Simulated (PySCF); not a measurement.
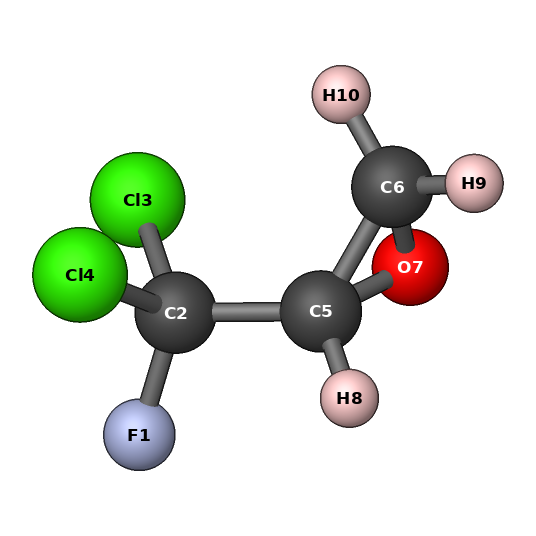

The questions are on isotropic NMR shieldings of the C atoms. Computed geometry: GFN2-xTB optimisation. No frequency run is at hand to confirm it as a minimum. Method: GIAO PBE0/pcSseg-1 NMR shielding, non-relativistic, gas phase (PySCF 2.14.0).

List the isotropic NMR shieldings of the C atoms.

```tsv
atom	σ (ppm)
C2	46.9
C5	131.3
C6	144.3
```

The PBE0/pcSseg-1 NMR shielding run behind this (10 atoms in its input) took 27 s (wall time) on one thread of Arm Neoverse N1, with a peak memory of 0.7 GiB. The host was shared with other jobs.
